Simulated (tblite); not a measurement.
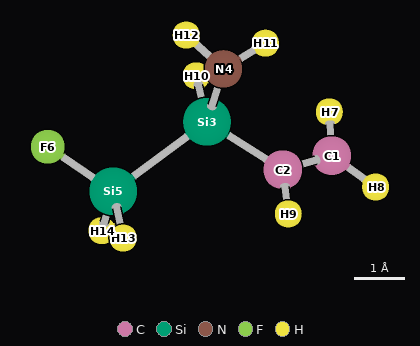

Figure 1. The structure as given in the input (ball-and-stick view, seen at a tilt; atoms are numbered from 1 in the order of the input).

**Run report: C2H8FNSi2, geometry relaxation**

C2H8FNSi2, computed with GFN2-xTB geometry optimisation, gas phase (tblite 0.8.0).

### Input
```
{"job": {"xc": "GFN2-xTB", "basis": "xTB", "kind": "relax"}, "charge": 0, "multiplicity": 1}
C      2.435200    -0.000400    -0.719100
C      1.386300    -0.253800     0.081400
Si    -0.328400     0.313700    -0.142000
N     -0.486400     1.762400     0.758800
Si    -1.887500    -1.377700     0.363100
F     -3.388000    -0.818300     0.179200
H      2.327400     0.597800    -1.627900
H      3.424900    -0.369900    -0.479800
H      1.555100    -0.849000     0.991400
H     -0.511500     0.764400    -1.542900
H      0.250600     2.394600     0.486400
H     -1.363800     2.215900     0.531100
H     -1.717000    -1.846500     1.767200
H     -1.697600    -2.533600    -0.565900
```

The first line tells a small driver script what to run in tblite; the rest is the geometry in Å.

Run on 1 CPU thread, shared host.

Launched with:
```bash
OMP_NUM_THREADS=1 python <driver script> task.json out
```

### The program's output
```
step      E/eV     max force
  0    -530.28900    2.256
  1    -530.39609    1.198
  2    -530.43987    0.641
  3    -530.47643    0.514
  4    -530.52647    0.707
  5    -530.54968    0.547
  6    -530.57803    0.333
  7    -530.59279    0.315
  8    -530.60228    0.198
  9    -530.60802    0.188
 10    -530.61241    0.149
 11    -530.61653    0.169
 12    -530.62071    0.175
 13    -530.62472    0.151
 14    -530.62790    0.131
 15    -530.62979    0.092
 16    -530.63095    0.093
 17    -530.63213    0.086
 18    -530.63359    0.104
 19    -530.63508    0.112
 20    -530.63628    0.089
 21    -530.63734    0.079
 22    -530.63863    0.101
 23    -530.64025    0.111
 24    -530.64184    0.100
 25    -530.64305    0.088
 26    -530.64408    0.078
 27    -530.64540    0.106
 28    -530.64731    0.132
 29    -530.64934    0.115
 30    -530.65077    0.101
 31    -530.65161    0.085
 32    -530.65217    0.058
 33    -530.65273    0.075
 34    -530.65326    0.056
 35    -530.65364    0.051
 36    -530.65393    0.052
 37    -530.65425    0.044
 38    -530.65459    0.053
 39    -530.65489    0.043
 40    -530.65505    0.025
 41    -530.65515    0.025
 42    -530.65529    0.038
 43    -530.65551    0.048
 44    -530.65580    0.051
 45    -530.65607    0.045
 46    -530.65628    0.046
 47    -530.65648    0.039
 48    -530.65673    0.049
 49    -530.65699    0.047
 50    -530.65720    0.032
 51    -530.65737    0.030
 52    -530.65756    0.037
 53    -530.65787    0.060
 54    -530.65823    0.061
 55    -530.65846    0.035
 56    -530.65856    0.023
 57    -530.65861    0.023
 58    -530.65870    0.034
 59    -530.65883    0.045
 60    -530.65899    0.038
 61    -530.65909    0.021
 62    -530.65915    0.017
 63    -530.65919    0.022
 64    -530.65926    0.028
 65    -530.65935    0.028
 66    -530.65945    0.026
 67    -530.65953    0.030
 68    -530.65962    0.044
 69    -530.65974    0.048
 70    -530.65987    0.033
 71    -530.65998    0.026
 72    -530.66007    0.030
 73    -530.66022    0.051
 74    -530.66048    0.079
 75    -530.66092    0.088
 76    -530.66144    0.065
 77    -530.66182    0.050
 78    -530.66211    0.058
 79    -530.66246    0.078
 80    -530.66315    0.074
 81    -530.66385    0.059
 82    -530.66429    0.055
 83    -530.66459    0.043
 84    -530.66495    0.062
 85    -530.66560    0.055
 86    -530.66687    0.090
 87    -530.66737    0.065
 88    -530.66774    0.138
 89    -530.66811    0.049
 90    -530.66835    0.034
 91    -530.66880    0.046
 92    -530.66917    0.071
 93    -530.66965    0.063
 94    -530.67004    0.043
 95    -530.67025    0.054
 96    -530.67037    0.061
 97    -530.67055    0.032
 98    -530.67077    0.043
 99    -530.67096    0.042
100    -530.67117    0.041
101    -530.67135    0.047
102    -530.67154    0.037
103    -530.67174    0.045
104    -530.67195    0.034
105    -530.67205    0.051
106    -530.67221    0.030
107    -530.67229    0.033
108    -530.67244    0.034
109    -530.67251    0.020
110    -530.67261    0.021
111    -530.67267    0.026
112    -530.67276    0.029
113    -530.67288    0.025
114    -530.67301    0.028
115    -530.67310    0.038
116    -530.67318    0.062
117    -530.67330    0.033
118    -530.67345    0.037
119    -530.67353    0.031
120    -530.67358    0.020
121    -530.67361    0.013
122    -530.67363    0.011
123    -530.67366    0.011
124    -530.67369    0.012
125    -530.67371    0.011
126    -530.67372    0.009
127    -530.67373    0.016
128    -530.67374    0.014
129    -530.67376    0.008
130    -530.67377    0.009
131    -530.67380    0.012
132    -530.67382    0.015
133    -530.67384    0.014
134    -530.67385    0.009
135    -530.67387    0.009
136    -530.67388    0.011
137    -530.67390    0.014
138    -530.67391    0.012
139    -530.67392    0.007
140    -530.67393    0.006
141    -530.67393    0.005
142    -530.67394    0.006
143    -530.67394    0.006
144    -530.67395    0.009
145    -530.67396    0.007
146    -530.67396    0.006
147    -530.67396    0.004
148    -530.67396    0.004
149    -530.67396    0.004
150    -530.67397    0.004
151    -530.67397    0.005
152    -530.67398    0.006
153    -530.67398    0.007
154    -530.67399    0.006
155    -530.67399    0.005
156    -530.67400    0.009
157    -530.67401    0.010
158    -530.67402    0.010
159    -530.67403    0.007
160    -530.67404    0.008
161    -530.67406    0.011
162    -530.67408    0.018
163    -530.67410    0.023
164    -530.67396    0.063
165    -530.67413    0.013
166    -530.67415    0.009
167    -530.67417    0.020
168    -530.67418    0.009
169    -530.67418    0.006
170    -530.67420    0.008
171    -530.67420    0.008
172    -530.67422    0.015
173    -530.67423    0.013
174    -530.67425    0.015
175    -530.67377    0.123
176    -530.67426    0.008
177    -530.67427    0.006
178    -530.67429    0.011
179    -530.67430    0.008
180    -530.67432    0.020
181    -530.67433    0.009
182    -530.67435    0.011
183    -530.67431    0.047
184    -530.67437    0.013
185    -530.67438    0.008
186    -530.67433    0.055
187    -530.67440    0.006
188    -530.67442    0.008
189    -530.67197    0.240
190    -530.67443    0.008
191    -530.67444    0.008
192    -530.67424    0.090
193    -530.67449    0.008
194    -530.67452    0.008
195    -530.66940    0.325
196    -530.67454    0.007
197    -530.67455    0.007
198    -530.67130    0.262
199    -530.67458    0.006
200    -530.67460    0.005
201    -530.67414    0.115
202    -530.67465    0.005
203    -530.67469    0.007
204    -530.67451    0.083
205    -530.67472    0.011
206    -530.67475    0.015
207    -530.67474    0.057
208    -530.67479    0.022
209    -530.67481    0.023
210    -530.67478    0.084
211    -530.67494    0.017
212    -530.67500    0.016
213    -530.67459    0.131
214    -530.67510    0.007
215    -530.67515    0.009
216    -530.67122    0.306
217    -530.67518    0.009
218    -530.67521    0.008
219    -530.67138    0.305
220    -530.67525    0.008
221    -530.67529    0.007
222    -530.67113    0.308
223    -530.67533    0.006
224    -530.67537    0.006
225    -530.67079    0.319
226    -530.67541    0.005
227    -530.67544    0.005
228    -530.67053    0.327
229    -530.67548    0.005
230    -530.67552    0.005
231    -530.67070    0.328
232    -530.67556    0.005
233    -530.67560    0.005
234    -530.67070    0.334
235    -530.67564    0.005
236    -530.67568    0.005
237    -530.67062    0.341
238    -530.67572    0.005
239    -530.67576    0.005
240    -530.67054    0.348
241    -530.67580    0.005
242    -530.67584    0.005
243    -530.67049    0.354
244    -530.67588    0.005
245    -530.67592    0.006
246    -530.67051    0.358
247    -530.67596    0.006
248    -530.67599    0.006
249    -530.67056    0.357
250    -530.67603    0.007
251    -530.67607    0.007
252    -530.67062    0.357
253    -530.67611    0.007
254    -530.67614    0.008
255    -530.67134    0.334
256    -530.67618    0.008
257    -530.67621    0.008
258    -530.67249    0.295
259    -530.67625    0.009
260    -530.67629    0.010
261    -530.67398    0.237
262    -530.67634    0.010
263    -530.67637    0.012
264    -530.67557    0.155
265    -530.67643    0.014
266    -530.67647    0.019
267    -530.67642    0.077
268    -530.67653    0.028
269    -530.67656    0.031
270    -530.67660    0.049
271    -530.67664    0.040
272    -530.67685    0.006
273    -530.67697    0.027
274    -530.67704    0.020
275    -530.67711    0.016
276    -530.67696    0.064
277    -530.67715    0.014
278    -530.67718    0.009
279    -530.67662    0.099
280    -530.67721    0.007
281    -530.67723    0.007
282    -530.67683    0.098
283    -530.67727    0.006
284    -530.67730    0.006
285    -530.67726    0.051
286    -530.67735    0.006
287    -530.67737    0.008
288    -530.67739    0.022
289    -530.67741    0.012
290    -530.67744    0.007
291    -530.67745    0.007
292    -530.67747    0.007
293    -530.67747    0.007
294    -530.67749    0.008
295    -530.67750    0.008
296    -530.67751    0.007
297    -530.67752    0.008
298    -530.67754    0.008
299    -530.67755    0.009
300    -530.67758    0.012
301    -530.67760    0.014
302    -530.67763    0.015
303    -530.67764    0.025
304    -530.67769    0.014
305    -530.67773    0.013
306    -530.67779    0.035
307    -530.67785    0.018
308    -530.67788    0.016
309    -530.67794    0.025
310    -530.67797    0.019
311    -530.67806    0.019
312    -530.67814    0.022
313    -530.67826    0.024
314    -530.67835    0.025
315    -530.67840    0.037
316    -530.67850    0.021
317    -530.67860    0.018
318    -530.67881    0.021
319    -530.67895    0.033
320    -530.67905    0.033
321    -530.67915    0.031
322    -530.67931    0.032
323    -530.67948    0.029
324    -530.67971    0.045
325    -530.67986    0.040
326    -530.68004    0.048
327    -530.68031    0.052
328    -530.68079    0.051
329    -530.68121    0.058
330    -530.68155    0.050
331    -530.68151    0.120
332    -530.68195    0.036
333    -530.68213    0.041
334    -530.68276    0.111
335    -530.68334    0.060
336    -530.68375    0.057
337    -530.68172    0.292
338    -530.68471    0.041
339    -530.68504    0.034
340    -530.68517    0.107
341    -530.68554    0.036
342    -530.68566    0.040
343    -530.68604    0.052
344    -530.68619    0.041
345    -530.68644    0.032
346    -530.68658    0.033
347    -530.68671    0.035
348    -530.68677    0.036
349    -530.68684    0.037
350    -530.68690    0.036
351    -530.68697    0.026
352    -530.68702    0.015
353    -530.68705    0.013
354    -530.68706    0.011
355    -530.68708    0.010
356    -530.68710    0.018
357    -530.68713    0.019
358    -530.68716    0.027
359    -530.68721    0.023
360    -530.68724    0.014
361    -530.68725    0.013
362    -530.68727    0.014
363    -530.68731    0.016
364    -530.68738    0.022
365    -530.68746    0.021
366    -530.68754    0.020
367    -530.68759    0.023
368    -530.68762    0.044
369    -530.68767    0.021
370    -530.68772    0.014
371    -530.68777    0.014
372    -530.68781    0.017
373    -530.68786    0.021
374    -530.68790    0.021
375    -530.68795    0.013
376    -530.68797    0.010
377    -530.68799    0.012
378    -530.68801    0.013
379    -530.68804    0.017
380    -530.68809    0.022
381    -530.68813    0.014
382    -530.68815    0.012
383    -530.68817    0.011
384    -530.68819    0.014
385    -530.68821    0.018
386    -530.68826    0.024
387    -530.68832    0.021
388    -530.68836    0.020
389    -530.68839    0.022
390    -530.68841    0.014
391    -530.68843    0.009
392    -530.68845    0.011
393    -530.68847    0.016
394    -530.68848    0.017
395    -530.68851    0.015
396    -530.68853    0.010
397    -530.68854    0.008
398    -530.68855    0.008
399    -530.68856    0.009
400    -530.68857    0.009
401    -530.68859    0.010
402    -530.68860    0.009
403    -530.68860    0.007
404    -530.68861    0.004
405    -530.68861    0.004
406    -530.68861    0.005
407    -530.68862    0.005
408    -530.68862    0.004
409    -530.68862    0.004
410    -530.68863    0.004
411    -530.68863    0.005
412    -530.68863    0.005
413    -530.68864    0.004
414    -530.68864    0.004
415    -530.68864    0.005
416    -530.68865    0.005
417    -530.68865    0.004
418    -530.68865    0.003
419    -530.68865    0.004
420    -530.68866    0.004
421    -530.68866    0.004
422    -530.68866    0.002
```

### Trajectory as extended XYZ (Å, eV, eV/Å), 8 of the 12 frames kept, from step=0 to step=422
```
14
Properties=species:S:1:pos:R:3:forces:R:3 step=0 energy=-530.28900
C     2.4352   -0.0004   -0.7191   -0.8600  -0.0760   0.5460
C     1.3863   -0.2538    0.0814    2.2010  -0.4940  -0.0170
Si   -0.3284    0.3137   -0.1420   -1.8510  -0.6590  -0.9980
N    -0.4864    1.7624    0.7588   -0.3270   0.6310   0.1680
Si   -1.8875   -1.3777    0.3631    1.1640   0.0520   0.0960
F    -3.3880   -0.8183    0.1792    0.0430  -0.1710   0.0500
H     2.3274    0.5978   -1.6279    0.0610  -0.3430   0.4340
H     3.4249   -0.3699   -0.4798   -0.0960   0.1020  -0.1690
H     1.5551   -0.8490    0.9914    0.1490   0.2120  -0.4470
H    -0.5115    0.7644   -1.5429    0.0930  -0.2510  -0.2720
H     0.2506    2.3946    0.4864    0.1040   0.3490   0.3160
H    -1.3638    2.2159    0.5311    0.0410   0.1470   0.3880
H    -1.7170   -1.8465    1.7672   -0.3750   0.0790  -0.4780
H    -1.6976   -2.5336   -0.5659   -0.3450   0.4200   0.3840
14
Properties=species:S:1:pos:R:3:forces:R:3 step=76 energy=-530.66144
C     2.4859   -0.0603   -0.7865    0.0010  -0.0400  -0.0010
C     1.4904   -0.1760    0.0757   -0.0140  -0.0360  -0.0130
Si   -0.2942    0.3112   -0.2882    0.0240  -0.0240   0.0460
N    -0.5800    1.6569    0.7581   -0.0080  -0.0040  -0.0020
Si   -1.8101   -1.3073    0.3336   -0.0120  -0.0080  -0.0120
F    -3.2921   -0.6991    0.0854   -0.0030   0.0240  -0.0190
H     2.3263    0.3150   -1.7855    0.0050   0.0080   0.0280
H     3.5026   -0.3398   -0.5509   -0.0010   0.0050  -0.0090
H     1.7099   -0.5716    1.0607    0.0100   0.0330  -0.0020
H    -0.3356    0.6535   -1.7268   -0.0360   0.0140  -0.0520
H     0.0583    2.4361    0.7479    0.0220   0.0250   0.0170
H    -1.5205    1.9891    0.8941   -0.0340   0.0060   0.0010
H    -1.8972   -1.6857    1.7422    0.0260  -0.0110   0.0040
H    -1.8444   -2.5226   -0.4788    0.0210   0.0090   0.0130
14
Properties=species:S:1:pos:R:3:forces:R:3 step=115 energy=-530.67310
C     2.3792   -0.3385   -0.8471   -0.0150  -0.0110   0.0160
C     1.5179    0.0324    0.0859    0.0180   0.0180  -0.0280
Si   -0.2901    0.4583   -0.2293    0.0060  -0.0170  -0.0010
N    -0.6430    1.6946    0.9269    0.0030  -0.0070  -0.0060
Si   -1.7090   -1.2952    0.2415    0.0050   0.0000   0.0000
F    -3.2046   -0.8256   -0.1718    0.0030  -0.0020   0.0020
H     2.0956   -0.4094   -1.8855   -0.0220   0.0000   0.0170
H     3.4069   -0.5920   -0.6320    0.0060   0.0140   0.0120
H     1.8665    0.0932    1.1100   -0.0010  -0.0200  -0.0030
H    -0.3786    0.9057   -1.6394   -0.0050   0.0140  -0.0110
H    -0.0205    2.4816    1.0205   -0.0030   0.0070  -0.0030
H    -1.5962    1.9997    1.0403    0.0040   0.0030   0.0110
H    -1.9016   -1.7086    1.6297    0.0010   0.0140   0.0050
H    -1.5231   -2.4966   -0.5685    0.0000  -0.0110  -0.0130
14
Properties=species:S:1:pos:R:3:forces:R:3 step=191 energy=-530.67444
C     2.2706   -0.5146   -0.8248    0.0030  -0.0020  -0.0030
C     1.5351    0.1743    0.0317   -0.0010  -0.0010   0.0010
Si   -0.2955    0.5546   -0.2055    0.0010   0.0000   0.0010
N    -0.6428    1.6916    1.0498   -0.0020  -0.0010   0.0020
Si   -1.6351   -1.2831    0.1610   -0.0010  -0.0020   0.0020
F    -3.1019   -0.9431   -0.4391    0.0010  -0.0010  -0.0040
H     1.8539   -0.9026   -1.7410    0.0020   0.0010  -0.0010
H     3.3179   -0.7242   -0.6653    0.0000  -0.0020   0.0020
H     2.0072    0.5380    0.9362   -0.0030   0.0010  -0.0030
H    -0.4418    1.1114   -1.5733   -0.0020   0.0000   0.0010
H    -0.0410    2.4907    1.1727   -0.0020  -0.0010   0.0010
H    -1.5982    1.9603    1.2205   -0.0010   0.0010   0.0000
H    -1.9621   -1.6629    1.5336    0.0040   0.0060   0.0040
H    -1.2670   -2.4907   -0.5754    0.0000   0.0010  -0.0030
14
Properties=species:S:1:pos:R:3:forces:R:3 step=230 energy=-530.67552
C     2.2040   -0.6002   -0.7968    0.0010  -0.0040  -0.0020
C     1.5392    0.2478   -0.0298   -0.0010   0.0030   0.0010
Si   -0.3040    0.6079   -0.1960    0.0010   0.0010   0.0010
N    -0.6329    1.6749    1.1242   -0.0020   0.0000   0.0010
Si   -1.5959   -1.2719    0.1170    0.0020   0.0020   0.0020
F    -3.0120   -1.0284   -0.6327    0.0020   0.0030  -0.0020
H     1.7149   -1.1480   -1.5870    0.0030  -0.0020   0.0000
H     3.2608   -0.7916   -0.6835    0.0000   0.0010  -0.0020
H     2.0832    0.7678    0.7492   -0.0020   0.0010  -0.0010
H    -0.4981    1.2346   -1.5277    0.0000  -0.0010  -0.0020
H    -0.0320    2.4693    1.2774    0.0000  -0.0020   0.0000
H    -1.5859    1.9318    1.3238   -0.0010   0.0010   0.0040
H    -2.0339   -1.6052    1.4709    0.0000  -0.0020  -0.0020
H    -1.1081   -2.4893   -0.5280   -0.0020  -0.0010   0.0030
14
Properties=species:S:1:pos:R:3:forces:R:3 step=306 energy=-530.67779
C     2.1126   -0.6855   -0.7426   -0.0120  -0.0070   0.0000
C     1.5285    0.3859   -0.2323    0.0150  -0.0090   0.0040
Si   -0.3348    0.6777   -0.1687    0.0210   0.0110   0.0030
N    -0.5469    1.5599    1.3041   -0.0080   0.0100  -0.0110
Si   -1.5827   -1.2415    0.0454   -0.0140  -0.0050  -0.0140
F    -2.6627   -1.2453   -1.1634    0.0220  -0.0090   0.0260
H     1.5374   -1.4997   -1.1567    0.0120   0.0150  -0.0050
H     3.1851   -0.8111   -0.7751   -0.0100   0.0020   0.0040
H     2.1627    1.1670    0.1724   -0.0080  -0.0170  -0.0110
H    -0.6576    1.4601   -1.3905   -0.0130  -0.0010   0.0150
H     0.0732    2.3284    1.5042   -0.0020   0.0000   0.0070
H    -1.4751    1.7880    1.6210   -0.0010   0.0000  -0.0030
H    -2.4496   -1.3705    1.2171    0.0070   0.0030  -0.0190
H    -0.8907   -2.5136   -0.1538   -0.0090   0.0060   0.0040
14
Properties=species:S:1:pos:R:3:forces:R:3 step=345 energy=-530.68644
C     2.0347   -0.6594   -0.8804    0.0090  -0.0030  -0.0070
C     1.5084    0.3800   -0.2537    0.0020   0.0080  -0.0140
Si   -0.3456    0.7069   -0.1195    0.0100  -0.0140   0.0190
N    -0.5120    1.5398    1.3869   -0.0010   0.0100   0.0120
Si   -1.5712   -1.2281    0.0885   -0.0320  -0.0050   0.0020
F    -2.1279   -1.6001   -1.3863    0.0070  -0.0050  -0.0090
H     1.4155   -1.4068   -1.3525    0.0000   0.0030   0.0010
H     3.0996   -0.8205   -0.9604    0.0020  -0.0020   0.0080
H     2.1812    1.0973    0.2020    0.0010  -0.0070  -0.0030
H    -0.7039    1.5363   -1.2984   -0.0110  -0.0100  -0.0010
H     0.1279    2.2874    1.6011    0.0130   0.0060   0.0000
H    -1.4287    1.7826    1.7245   -0.0140  -0.0090  -0.0010
H    -2.8124   -1.1639    0.8626    0.0090   0.0070  -0.0020
H    -0.8661   -2.4519    0.4668    0.0050   0.0200  -0.0040
14
Properties=species:S:1:pos:R:3:forces:R:3 step=422 energy=-530.68866
C     2.0016   -0.6521   -0.9291   -0.0010  -0.0010   0.0000
C     1.4973    0.4029   -0.3100    0.0010   0.0000   0.0000
Si   -0.3507    0.7186   -0.0893    0.0010  -0.0010   0.0000
N    -0.4674    1.4973    1.4510    0.0000   0.0000   0.0000
Si   -1.5848   -1.2129    0.0890    0.0010  -0.0010   0.0020
F    -1.8336   -1.7583   -1.4154    0.0010   0.0000  -0.0020
H     1.3668   -1.4179   -1.3474    0.0000  -0.0010  -0.0020
H     3.0630   -0.8081   -1.0540    0.0000   0.0010   0.0010
H     2.1864    1.1378    0.0904    0.0000   0.0010   0.0000
H    -0.7568    1.5873   -1.2244   -0.0010   0.0000  -0.0020
H     0.1711    2.2466    1.6644    0.0000   0.0000   0.0010
H    -1.3745    1.7154    1.8292    0.0010   0.0010   0.0010
H    -2.9533   -1.0878    0.5934   -0.0010   0.0000   0.0010
H    -0.9657   -2.3693    0.7335   -0.0010   0.0010   0.0000
```

### Summary

| quantity | value |
| --- | --- |
| outcome | converged |
| total energy | −530.6887 eV |
| wall time | 2 s |
| peak memory | 0.19 GiB |

Hardware: one thread of Intel Xeon Platinum 8581C. The machine was shared with other jobs.
